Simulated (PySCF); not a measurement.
## Electronic structure of C$_{6}$H$_{11}$NOSi in real space

```csv
atom,x (Å),y (Å),z (Å)
C,3.6177,0.5795,-0.0641
C,2.4525,-0.0077,-0.2599
C,1.7627,-0.8928,0.7358
N,0.4344,-0.4269,1.0559
Si,-0.9129,-0.7479,0.0507
C,-1.4079,0.3020,-1.4380
C,-2.6066,0.8036,-1.1740
C,-3.1798,0.4274,0.1577
O,-2.2470,-0.3063,0.8943
H,4.0681,1.2205,-0.8030
H,4.1792,0.4328,0.8445
H,1.8928,0.1518,-1.1720
H,1.6586,-1.8960,0.3134
H,2.3567,-0.9617,1.6529
H,0.4514,0.4404,1.5725
H,-0.8930,-2.1801,-0.2488
H,-0.8900,0.4954,-2.3623
H,-3.1966,1.4418,-1.8150
H,-3.4622,1.3180,0.7334
H,-4.0832,-0.1829,0.0210
```

Geometry: GFN2-xTB.

Level of theory: PBE0/pcSseg-1, SCF density, gas phase, non-relativistic in PySCF.

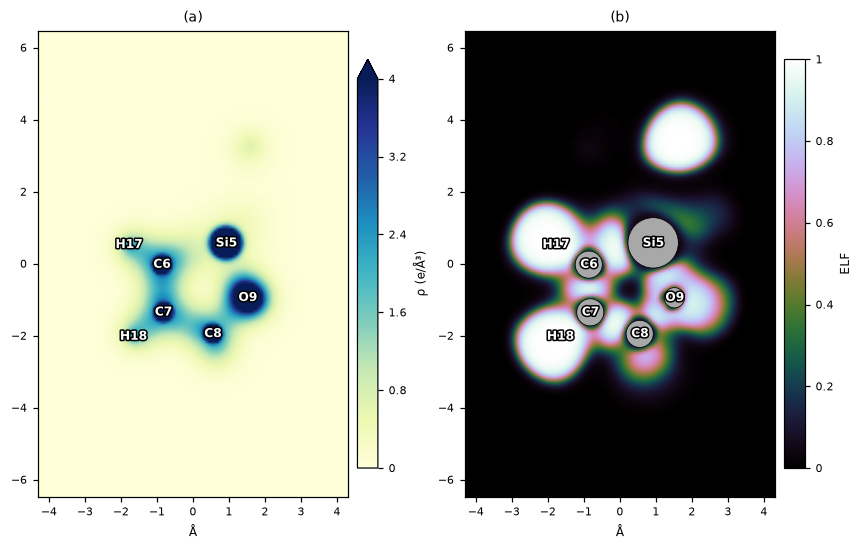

Figure 1. (a) total electron density; (b) ELF on the plane of atoms Si5, C6 and H17. Grey discs cover the atomic cores in the ELF map.

### Interpret the plot.

- Atoms in the plane: Si, C, O and H.
- C–C (1.33 Å): the density is about 2.3 e/Å³ at the midpoint; the ELF peaks at about 0.90 between the atoms; a short, multiple covalent bond.
- C–O (1.40 Å): the density is about 2.1 e/Å³ at the midpoint, with its minimum of 1.8 e/Å³ about 0.5 Å from C; the ELF peaks at about 0.90 between the atoms (a polar covalent bond).
- Si–O (1.64 Å): ρ is about 1.2 e/Å³ halfway; the ELF peaks at about 0.85 between the atoms; a shared but strongly polarised pair.
- C–Si (1.89 Å): the density is about 0.93 e/Å³ at the midpoint; the ELF peaks at about 0.95 between the atoms: localised, covalent bonding.
- The ELF also peaks beside O9, away from the bonds: lone-pair regions.

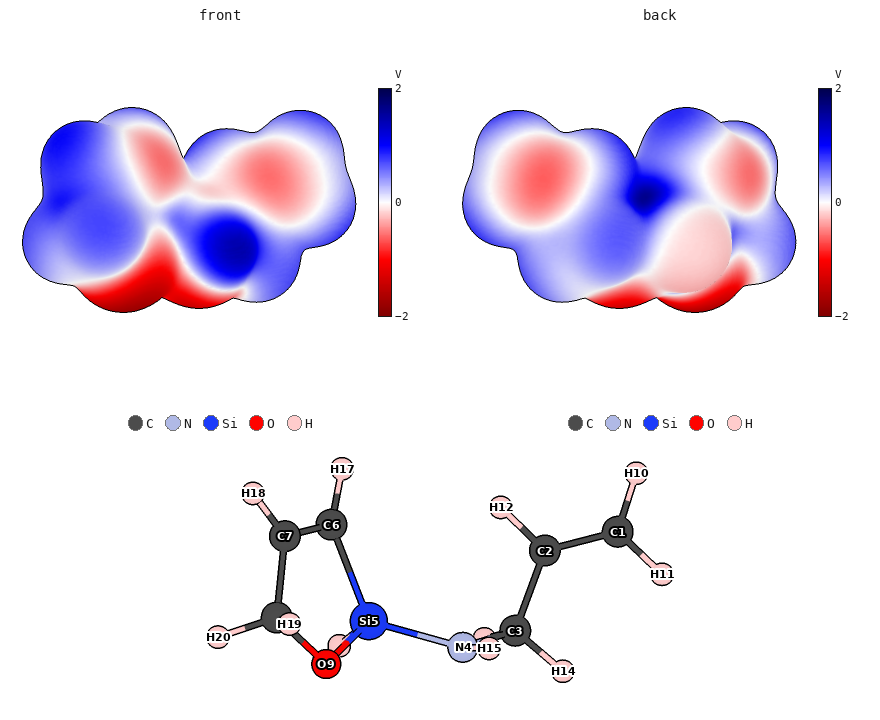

Figure 2. The electrostatic potential painted on the density surface at 0.002 e/bohr³, seen from the front and from behind; red is negative and blue positive. The bare structure is drawn below in the same view.

### Describe the electrostatic potential map.

The most negative region (about −1.7 V, or −39 kcal/mol for a unit charge) lies over O9, the most positive (about +1.4 V, or +32 kcal/mol for a unit charge) over Si5 and H15. O9 is a likely acceptor of a hydrogen bond.

Timing: the PBE0/pcSseg-1 NMR shielding run behind this (20 atoms in its input) took 94 s of wall time on one thread of Arm Neoverse N1, with a peak memory of 1 GiB. The host was shared with other jobs, which can slow a run.
